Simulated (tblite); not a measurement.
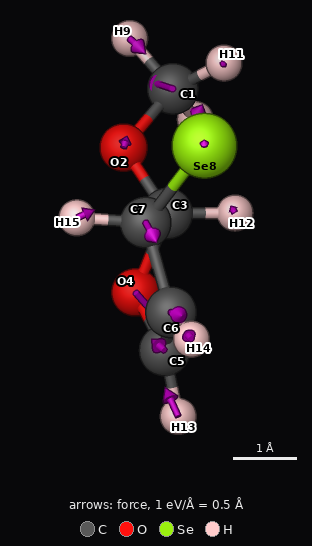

Starting geometry of C5H7O2Se (multiplicity 2) with the computed forces as purple arrows. The picture is a ball-and-stick view, seen from a free direction.

All numbers below come from tblite, GFN2-xTB geometry optimisation, gas phase. 

What follows when this structure is relaxed?

Answer. It isn't relaxed: the largest force vector, on a C atom, is 2.04 eV/Å. The final displacements have little in common with the starting forces (cosine between the two patterns 0.13). Over 106 geometry steps the energy falls by 0.867 eV. The largest move after the best rigid fit is that of an H atom, 1.34 Å. Largest moves by element: H 1.34 Å, O 1.24 Å, Se 1.24 Å, C 0.64 Å. Some distances before and after: C–Se 1.924 → 1.986 Å, C–O 1.412 → 1.360 Å, C–H 1.120 → 1.087 Å, C–O 1.360 → 1.389 Å. Among the angles between lasting bonds that change: O–C–H 125.4° → 115.0°, O–C–C 97.5° → 106.2°, O–C–C 108.1° → 114.6°. Groups turn about C–O by about 55°.

Run time: the GFN2-xTB geometry optimisation behind this (15 atoms in its input) took 0.74 s (wall time) on one thread of Arm Neoverse V1, with a peak memory of 0.17 GiB. The host was shared with other jobs.
